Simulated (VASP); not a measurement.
# CdF2: what each functional gives, and what it costs

How does the gap of CdF2 depend on the functional? The levels: LDA, PBE, r2SCAN, TB-mBJ, SCAN, TPSS, HSE06, PBE-EpsX, PBE0, r2SCAN-EpsX, r2SCAN0, PBE + SOC, HSE06 + SOC and TB-mBJ + SOC. LASPH is on for some levels and off for others; the table marks which. The start is a cell from a database of measured crystal structures.

Calculated with VASP 6.6.1; LDA; plane waves and PAW (Cd, F), in the first sound run; inputs show where later runs differ.

## (1) Starting point

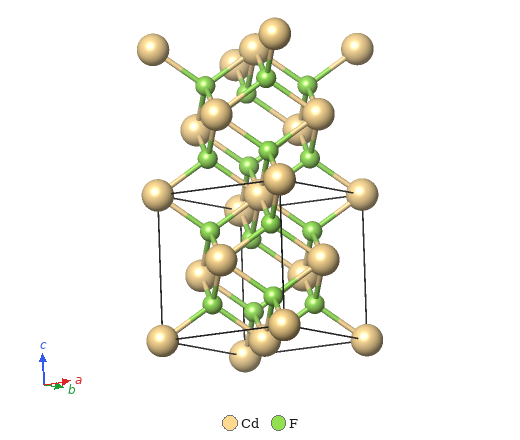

The starting structure, seen from a free direction (cadmium orange, fluorine green). 1×1×2 cells are drawn. This picture shows the conventional cell, with its axes. Some periodic images of atoms are drawn too.

## (2) Bands with LDA, k 5×5×5

The mesh alone shows little of the dispersion and can miss band extrema, so KPOINTS_OPT adds a path through the symmetry points after the self-consistent cycle. LDA, the lowest rung, knows the local density alone.

Input file INCAR:

```
SYSTEM = CdF2
PREC = Accurate
ENCUT = 520
EDIFF = 1E-06
NELM = 100
ISMEAR = 0
SIGMA = 0.02
LREAL = .FALSE.
ALGO = Normal
GGA = CA
NBANDS = 26
LORBIT = 11
LWAVE = .FALSE.
LCHARG = .FALSE.
KPAR = 4
```

Input file POSCAR:

```
CdF2
1.0
    0.0000000000      2.6940000000      2.6940000000
    2.6940000000      0.0000000000      2.6940000000
    2.6940000000      2.6940000000      0.0000000000
Cd F
1 2
Direct
    0.0000000000      0.0000000000      0.0000000000
    0.2500000000      0.2500000000      0.2500000000
    0.7500000000      0.7500000000      0.7500000000
```

Input file KPOINTS:

```
Automatic mesh
0
Gamma
5 5 5
0 0 0
```

Input file KPOINTS_OPT:

```
Line mode
16
Line-mode
Reciprocal
  0.00000000   0.00000000   0.00000000 GAMMA
  0.50000000   0.00000000   0.50000000 X

  0.50000000   0.00000000   0.50000000 X
  0.50000000   0.25000000   0.75000000 W

  0.50000000   0.25000000   0.75000000 W
  0.37500000   0.37500000   0.75000000 K

  0.37500000   0.37500000   0.75000000 K
  0.00000000   0.00000000   0.00000000 GAMMA

  0.00000000   0.00000000   0.00000000 GAMMA
  0.50000000   0.50000000   0.50000000 L

  0.50000000   0.50000000   0.50000000 L
  0.62500000   0.25000000   0.62500000 U

  0.62500000   0.25000000   0.62500000 U
  0.50000000   0.25000000   0.75000000 W

  0.50000000   0.25000000   0.75000000 W
  0.50000000   0.50000000   0.50000000 L

  0.50000000   0.50000000   0.50000000 L
  0.37500000   0.37500000   0.75000000 K

  0.62500000   0.25000000   0.62500000 U
  0.50000000   0.00000000   0.50000000 X
```

Potentials, in the order of the species: Cd and F (PBE family, release 64).

On the command line:

```console
$ mpirun -np 4 vasp_std
```

Numbers of over 12 decimals in the logs are rounded to 6 here.

The log of the run:

```text
[banner, memory and clock lines left out]
running    4 mpi-ranks, on    1 nodes
 distrk:  each k-point on    1 cores,    4 groups
 distr:  one band on    1 cores,    1 groups

 POSCAR found type information on POSCAR CdF
 POSCAR found :  2 types and       3 ions
|                                                                             |
|               ----> ADVICE to this user running VASP <----                  |
|                                                                             |
|     You enforced a specific xc type in the INCAR file but a different       |
|     [... a line on the potential file left out ...]
|     I HOPE YOU KNOW WHAT YOU ARE DOING!                                     |
|                                                                             |

 LDA part: xc-table for (Slater(with rela. corr.)+CA(PZ))
 , standard interpolation
 POSCAR, INCAR and KPOINTS ok, starting setup
 FFT: planning ... GRIDC
 FFT: planning ... GRID_SOFT
 FFT: planning ... GRID
 WAVECAR not read
 entering main loop
       N       E                     dE             d eps       ncg     rms          rms(c)
DAV:   1     0.187225750759E+03    0.18723E+03   -0.14917E+04   560   0.101E+03
DAV:   2    -0.657968746589E+01   -0.19381E+03   -0.18268E+03   606   0.286E+02
DAV:   3    -0.141841748746E+02   -0.76045E+01   -0.75798E+01   572   0.590E+01
DAV:   4    -0.142145532687E+02   -0.30378E-01   -0.30376E-01   572   0.382E+00
DAV:   5    -0.142146553907E+02   -0.10212E-03   -0.10212E-03   548   0.195E-01    0.888E+00
DAV:   6    -0.128347559724E+02    0.13799E+01   -0.18868E+00   596   0.266E+01    0.724E+00
DAV:   7    -0.128442392797E+02   -0.94833E-02   -0.62735E-01   554   0.535E+00    0.420E+00
DAV:   8    -0.128178965684E+02    0.26343E-01   -0.13412E-01   558   0.269E+00    0.697E-01
DAV:   9    -0.128079776010E+02    0.99190E-02   -0.22936E-02   614   0.171E+00    0.112E-01
DAV:  10    -0.128082259470E+02   -0.24835E-03   -0.27502E-03   538   0.400E-01    0.845E-02
DAV:  11    -0.128082560826E+02   -0.30136E-04   -0.84562E-05   578   0.803E-02    0.336E-02
DAV:  12    -0.128082529237E+02    0.31589E-05   -0.31604E-05   546   0.464E-02    0.162E-02
DAV:  13    -0.128082532273E+02   -0.30364E-06   -0.16897E-06   528   0.147E-02
   1 F= -.12808253E+02 E0= -.12808253E+02  d E =-.108015E-46
 Start KPOINTS_OPT (optional k-point list driver)
k-point batch [1-10\160]
       N       E                     dE             ncg
DAV:   1     0.214844230887E+03   -0.22627E+04      536
DAV:   2    -0.177741129129E+04   -0.19923E+04      630
DAV:   3    -0.186384381400E+04   -0.86433E+02      546
DAV:   4    -0.186421718851E+04   -0.37337E+00      526
DAV:   5    -0.186421839245E+04   -0.12039E-02      530
DAV:   6    -0.186421839865E+04   -0.62018E-05      522
DAV:   7    -0.186421839869E+04   -0.38902E-07      368
[...]
k-point batch [151-160\160]
       N       E                     dE             ncg
DAV:   1     0.940979895541E+02   -0.99846E+04      552
DAV:   2    -0.182573996078E+04   -0.19198E+04      570
DAV:   3    -0.190088790595E+04   -0.75148E+02      670
DAV:   4    -0.190119031707E+04   -0.30241E+00      624
DAV:   5    -0.190119126362E+04   -0.94655E-03      660
DAV:   6    -0.190119126811E+04   -0.44924E-05      600
DAV:   7    -0.190119126815E+04   -0.33457E-07      502
```

Wall time 29 s (4 MPI ranks of AMD EPYC 7R43, shared host); peak memory 0.52 GiB; 1.8 min of CPU time.

The logs omit lines about the potential files and the build; timing stands in the text.

Parts of OUTCAR (step 2):

```text
ion  position               nearest neighbor table
   1  0.000  0.000  0.000-   3 2.33   3 2.33   3 2.33   2 2.33   3 2.33   2 2.33   2 2.33   2 2.33

  LATTYP: Found a face centered cubic cell.
 ALAT       =     5.3880000000

 Subroutine GETGRP returns: Found 48 space group operations
 (whereof 48 operations were pure point group operations)

The static configuration has the point symmetry O_h .

 Found     10 irreducible k-points:

   k-points           NKPTS =     10   k-points in BZ     NKDIM =     10   number of bands    NBANDS=     26

   dimension x,y,z NGX =    28 NGY =   28 NGZ =   28
   dimension x,y,z NGXF=    56 NGYF=   56 NGZF=   56

   ENCUT  =  520.0 eV  38.22 Ry    6.18 a.u.   7.08  7.08  7.08*2*pi/ulx,y,z

   NELECT =      26.0000    total number of electrons

 k-points in reciprocal lattice and weights: Automatic mesh
   0.00000000  0.00000000  0.00000000       0.008
   0.20000000  0.00000000  0.00000000       0.064
   0.40000000  0.00000000  0.00000000       0.064
   0.20000000  0.20000000  0.00000000       0.048
   0.40000000  0.20000000  0.00000000       0.192
  -0.40000000  0.20000000  0.00000000       0.192
  -0.20000000  0.20000000  0.00000000       0.096
   0.40000000  0.40000000  0.00000000       0.048
  -0.40000000  0.40000000  0.00000000       0.096
  -0.40000000  0.40000000  0.20000000       0.192

 average (electrostatic) potential at core
       1 -39.0594       2 -77.8317       3 -77.8317

 E-fermi :  -1.6158

 k-point     1 :       0.0000    0.0000    0.0000
  band No.  band energies     occupation
    ...
      9      -2.7476      2.00000
     10      -2.7476      2.00000
     11      -2.2078      2.00000
     12      -2.2078      2.00000
     13      -2.2078      2.00000
     14       1.0603      0.00000
     15      10.5719      0.00000
     16      10.5719      0.00000
     17      10.5719      0.00000
     18      15.3884      0.00000
    ...

 k-point     2 :       0.2000    0.0000    0.0000
  band No.  band energies     occupation
    ...
      9      -3.0060      2.00000
     10      -3.0060      2.00000
     11      -2.6167      2.00000
     12      -2.1866      2.00000
     13      -2.1866      2.00000
     14       2.4111      0.00000
     15       9.1465      0.00000
     16      11.1374      0.00000
     17      11.1374      0.00000
     18      16.9807      0.00000
    ...

 k-point     3 :       0.4000    0.0000    0.0000
  band No.  band energies     occupation
    ...
      9      -3.7667      2.00000
     10      -3.5333      2.00000
     11      -3.5333      2.00000
     12      -2.1277      2.00000
     13      -2.1277      2.00000
     14       4.6499      0.00000
     15       7.4802      0.00000
     16      12.1947      0.00000
     17      12.1947      0.00000
     18      16.1760      0.00000
    ...

  Total       -1.1593444     -1.1593444     -1.1593444      0.0000000     -0.0000000      0.0000000
  in kB      -47.5007317    -47.5007317    -47.5007317      0.0000000     -0.0000000      0.0000000
  external PRESSURE =     -47.5007317 kB  Pullay stress =       0.0000000 kB

  energy-cutoff  :      520.00
  volume of cell :       39.10
      direct lattice vectors                 reciprocal lattice vectors
     0.000000000  2.694000000  2.694000000    -0.185597624  0.185597624  0.185597624
     2.694000000  0.000000000  2.694000000     0.185597624 -0.185597624  0.185597624
     2.694000000  2.694000000  0.000000000     0.185597624  0.185597624 -0.185597624

 POSITION                                       TOTAL-FORCE (eV/Angst)
 -----------------------------------------------------------------------------------
      0.00000      0.00000      0.00000         0.000000      0.000000     -0.000000
      1.34700      1.34700      1.34700         0.000000      0.000000     -0.000000
      4.04100      4.04100      4.04100        -0.000000     -0.000000      0.000000
 -----------------------------------------------------------------------------------
    total drift:                                0.000000      0.000000      0.000000

  FREE ENERGIE OF THE ION-ELECTRON SYSTEM (eV)
  ---------------------------------------------------
  free  energy   TOTEN  =       -12.8082532273 eV

  energy  without entropy=      -12.8082532273  energy(sigma->0) =      -12.80825323

 total charge
# of ion       s       p       d       tot
------------------------------------------
    1        0.241   0.205   9.682  10.128
    2        1.730   4.308   0.000   6.039
    3        1.730   4.308   0.000   6.039
--------------------------------------------------
tot          3.701   8.822   9.682  22.205

[... 3 further parts left out ...]
```

Spin-orbit coupling is off here; it would split degenerate levels. The PAW data sets were made with PBE, though LDA sets exist; this is a small mismatch. At this level the cell is under a tension of 4.8 GPa, so at these settings it is away from equilibrium.

This step gave:

* SCF cycles: 13
* electrons: 26
* bands: 26
* irreducible k-points: 10
* symmetry operations: 48
* free energy (TOTEN): -12.81 eV
* Fermi energy: -1.616 eV
* pressure: -4.750 GPa
* metallic: no
* least gap on mesh and path: 2.796 eV
* least direct gap on mesh and path: 3.268 eV
* valence top at k: 0.5, 0.25, 0.75
* conduction bottom at k: 0, 0, 0
* least direct gap at k: 0, 0, 0

The electronic bands at the labelled points (eV, zero at the valence-band top; v1 is the highest filled band, c1 the lowest empty one):

```
    point     v4     v3     v2     v1    c1     c2
        Γ  -1.01  -0.47  -0.47  -0.47  2.80  12.31
        X  -3.06  -0.52  -0.09  -0.09  7.75   9.34
        W  -1.57  -1.57  -0.62   0.00  7.83  11.07
        K  -2.35  -0.99  -0.36  -0.20  7.71  10.43
        Γ  -1.01  -0.47  -0.47  -0.47  2.80  12.31
        L  -1.91  -1.91  -0.38  -0.38  6.95   8.79
        U  -2.35  -0.99  -0.36  -0.20  7.71  10.43
        W  -1.57  -1.57  -0.62   0.00  7.83  11.07
        L  -1.91  -1.91  -0.38  -0.38  6.95   8.79
        K  -2.35  -0.99  -0.36  -0.20  7.71  10.43
jump to U  -2.35  -0.99  -0.36  -0.20  7.71  10.43
        X  -3.06  -0.52  -0.09  -0.09  7.75   9.34
```

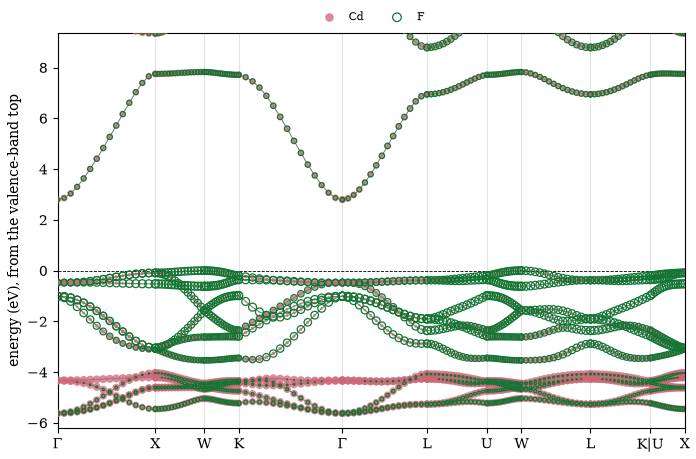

Electronic bands along the path; dots are coloured as in the legend, and their area grows with the weight.

The gap is 2.80 eV, indirect, from W to Γ.

## (3) Bands with PBE, k 5×5×5

This step: PBE; plane waves and PAW (Cd, F) (VASP 6.6.1).

PBE, the usual starting point, adds the gradient of the density.

INCAR: that of step 2 with these lines changed.

```diff
@@ -9,3 +9,3 @@
 ALGO = Normal
-GGA = CA
+GGA = PE
 NBANDS = 26
```

POSCAR is that of step 2.

KPOINTS is that of step 2.

KPOINTS_OPT is that of step 2.

On the command line:

```console
$ mpirun -np 4 vasp_std
```

The log of the run:

```text
[banner, memory and clock lines left out]
running    4 mpi-ranks, on    1 nodes
 distrk:  each k-point on    1 cores,    4 groups
 distr:  one band on    1 cores,    1 groups

 POSCAR found type information on POSCAR CdF
 POSCAR found :  2 types and       3 ions
 LDA part: xc-table for (Slater+PW92), standard interpolation
 POSCAR, INCAR and KPOINTS ok, starting setup
 FFT: planning ... GRIDC
 FFT: planning ... GRID_SOFT
 FFT: planning ... GRID
 WAVECAR not read
 entering main loop
       N       E                     dE             d eps       ncg     rms          rms(c)
DAV:   1     0.190758936448E+03    0.19076E+03   -0.15015E+04   560   0.101E+03
DAV:   2    -0.489177409465E+01   -0.19565E+03   -0.18488E+03   608   0.289E+02
DAV:   3    -0.125356366402E+02   -0.76439E+01   -0.76201E+01   572   0.594E+01
DAV:   4    -0.125662798709E+02   -0.30643E-01   -0.30641E-01   564   0.386E+00
DAV:   5    -0.125663864030E+02   -0.10653E-03   -0.10653E-03   556   0.200E-01    0.103E+01
DAV:   6    -0.108264008937E+02    0.17400E+01   -0.25621E+00   586   0.282E+01    0.775E+00
DAV:   7    -0.108751330462E+02   -0.48732E-01   -0.88955E-01   556   0.653E+00    0.418E+00
DAV:   8    -0.108658103373E+02    0.93227E-02   -0.10369E-01   544   0.258E+00    0.696E-01
DAV:   9    -0.108587043815E+02    0.71060E-02   -0.21409E-02   584   0.174E+00    0.928E-02
DAV:  10    -0.108592110634E+02   -0.50668E-03   -0.22557E-03   552   0.449E-01    0.123E-01
DAV:  11    -0.108593066315E+02   -0.95568E-04   -0.11871E-04   552   0.868E-02    0.313E-02
DAV:  12    -0.108593237631E+02   -0.17132E-04   -0.19908E-05   542   0.323E-02    0.164E-02
DAV:  13    -0.108593250404E+02   -0.12773E-05   -0.28912E-06   544   0.134E-02    0.338E-03
DAV:  14    -0.108593248547E+02    0.18569E-06   -0.48627E-07   470   0.871E-03
   1 F= -.10859325E+02 E0= -.10859325E+02  d E =-.156944E-24
 Start KPOINTS_OPT (optional k-point list driver)
k-point batch [1-10\160]
       N       E                     dE             ncg
DAV:   1     0.328143068446E+03   -0.21494E+04      536
DAV:   2    -0.168301390115E+04   -0.20112E+04      630
DAV:   3    -0.177025488595E+04   -0.87241E+02      548
DAV:   4    -0.177063761071E+04   -0.38272E+00      526
DAV:   5    -0.177063890869E+04   -0.12980E-02      530
DAV:   6    -0.177063891565E+04   -0.69596E-05      538
DAV:   7    -0.177063891570E+04   -0.41511E-07      368
[...]
k-point batch [151-160\160]
       N       E                     dE             ncg
DAV:   1     0.204877376339E+03   -0.98738E+04      552
DAV:   2    -0.173040072839E+04   -0.19353E+04      570
DAV:   3    -0.180593132873E+04   -0.75531E+02      678
DAV:   4    -0.180623900924E+04   -0.30768E+00      624
DAV:   5    -0.180624003094E+04   -0.10217E-02      662
DAV:   6    -0.180624003605E+04   -0.51005E-05      608
DAV:   7    -0.180624003608E+04   -0.34986E-07      494
```

Wall time 31 s (4 MPI ranks); peak memory 0.55 GiB; 2 min of CPU time.

Parts of OUTCAR (step 3):

```text
The static configuration has the point symmetry O_h .

 Found     10 irreducible k-points:

   NELECT =      26.0000    total number of electrons

 E-fermi :  -1.2506

 k-point     1 :       0.0000    0.0000    0.0000
  band No.  band energies     occupation
    ...
      9      -2.2820      2.00000
     10      -2.2820      2.00000
     11      -1.8103      2.00000
     12      -1.8103      2.00000
     13      -1.8103      2.00000
     14       1.7565      0.00000
     15      11.3923      0.00000
     16      11.3923      0.00000
     17      11.3923      0.00000
     18      16.3277      0.00000
    ...

 k-point     2 :       0.2000    0.0000    0.0000
  band No.  band energies     occupation
    ...
      9      -2.5427      2.00000
     10      -2.5427      2.00000
     11      -2.1849      2.00000
     12      -1.7785      2.00000
     13      -1.7785      2.00000
     14       3.0751      0.00000
     15       9.9691      0.00000
     16      11.9481      0.00000
     17      11.9481      0.00000
     18      17.7772      0.00000
    ...

  Total        1.5132721      1.5132721      1.5132721     -0.0000000      0.0000000      0.0000000
  in kB       62.0018763     62.0018763     62.0018763     -0.0000000      0.0000000      0.0000000
  external PRESSURE =      62.0018763 kB  Pullay stress =       0.0000000 kB

 POSITION                                       TOTAL-FORCE (eV/Angst)
 -----------------------------------------------------------------------------------
      0.00000      0.00000      0.00000        -0.000000      0.000000     -0.000000
      1.34700      1.34700      1.34700        -0.000000     -0.000000     -0.000000
      4.04100      4.04100      4.04100         0.000000      0.000000      0.000000
 -----------------------------------------------------------------------------------
    total drift:                                0.000000      0.000000      0.000000

  FREE ENERGIE OF THE ION-ELECTRON SYSTEM (eV)
  ---------------------------------------------------
  free  energy   TOTEN  =       -10.8593248547 eV

  energy  without entropy=      -10.8593248547  energy(sigma->0) =      -10.85932485

 total charge
# of ion       s       p       d       tot
------------------------------------------
    1        0.231   0.196   9.691  10.119
    2        1.740   4.344   0.000   6.083
    3        1.740   4.344   0.000   6.083
--------------------------------------------------
tot          3.711   8.883   9.691  22.285

[... 8 parts as in an earlier step ...]

[... 5 further parts left out ...]
```

At this level the cell is under a pressure of 6.2 GPa, so at these settings it is away from equilibrium.

Numbers from this step:

- SCF cycles: 14
- free energy (TOTEN): -10.86 eV
- Fermi energy: -1.251 eV
- pressure: 6.200 GPa
- least gap on mesh and path: 3.068 eV
- least direct gap on mesh and path: 3.567 eV

The electronic bands at the labelled points (eV, zero at the valence-band top; v1 is the highest filled band, c1 the lowest empty one):

```
    point     v4     v3     v2     v1    c1     c2
        Γ  -0.97  -0.50  -0.50  -0.50  3.07  12.70
        X  -2.96  -0.50  -0.09  -0.09  8.00   9.65
        W  -1.53  -1.53  -0.59   0.00  8.07  11.51
        K  -2.32  -0.95  -0.34  -0.20  7.96  10.74
        Γ  -0.97  -0.50  -0.50  -0.50  3.07  12.70
        L  -1.84  -1.84  -0.40  -0.40  7.17   9.16
        U  -2.32  -0.95  -0.34  -0.20  7.96  10.74
        W  -1.53  -1.53  -0.59   0.00  8.07  11.51
        L  -1.84  -1.84  -0.40  -0.40  7.17   9.16
        K  -2.32  -0.95  -0.34  -0.20  7.96  10.74
jump to U  -2.32  -0.95  -0.34  -0.20  7.96  10.74
        X  -2.96  -0.50  -0.09  -0.09  8.00   9.65
```

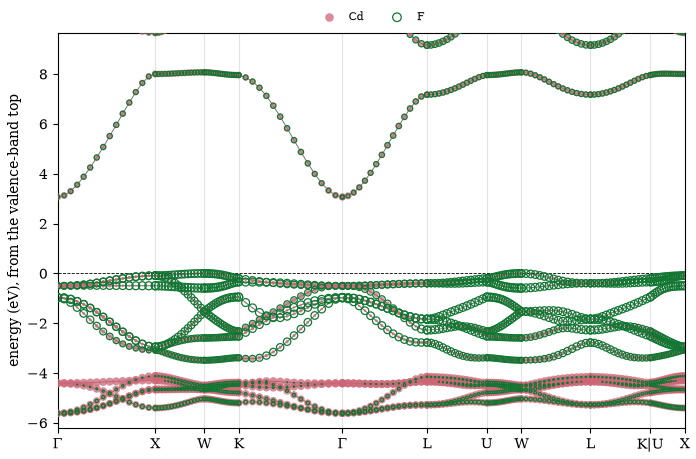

Electronic bands along the path; dots are coloured as in the legend, and their area grows with the weight.

The gap is 3.07 eV, indirect, from W to Γ. Against LDA that is +0.27 eV; the cost is about the same.

(Part 1 of 7 ends here.)

[Lines on the potential files, build, host, timing and source positions are cut from VASP's logs without a mark.]

[Logs are printed without paths, hosts, clocks, repeated set-up lines and the standing remarks that a program may print on its own settings, such as how far it seeks lower states.]

[Hosts, paths, dates, database ids (printed as entryN), source tags and the programs' standing remarks are cut or masked in the printed files.]

[A measured line is paired with the nearest computed mode of its activity, which favours agreement.]

[In band tables of VASP the shares of atoms and orbitals are scaled to a sum of 1 inside the atoms' spheres.]
